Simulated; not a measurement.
# The band structure of honeycomb GaN monolayer

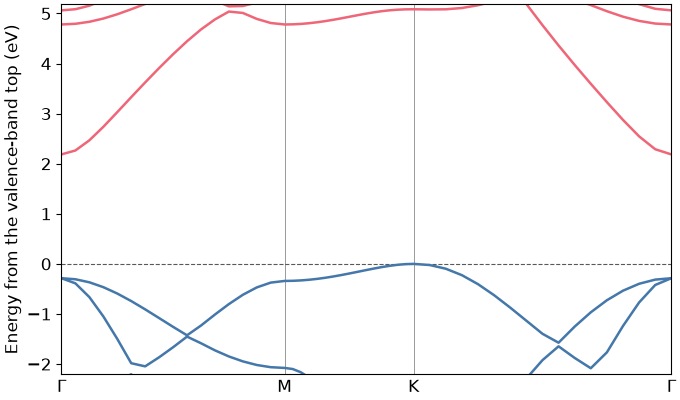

Honeycomb GaN monolayer, with a = 3.207 Å in the plane. The plot shows bands computed with PBE (a plane-wave cutoff of 420 eV and 18 × 18 × 1 k-points). Zero is the top of the valence band.

On the lines shown, the highest filled state is at K, the lowest empty one at Γ. That makes an indirect gap of 2.19 eV. Vertical transitions start at 2.47 eV, at Γ. Gaps from PBE tend to fall short of measured ones, often by a third or more.

```
point  highest filled (eV)  lowest empty (eV)  difference (eV)
    Γ                −0.29               2.19             2.47
    M                −0.34               4.78             5.12
    K                 0.00               5.08             5.08
```

Measured cost: 4.8 s on 2 threads of Intel Xeon Platinum 8488C (Sapphire Rapids), shared host (SCF, bands and DOS, PBE-D3(BJ), GaN, 2 atoms, k-mesh 18×18×1, cutoff 420 eV).
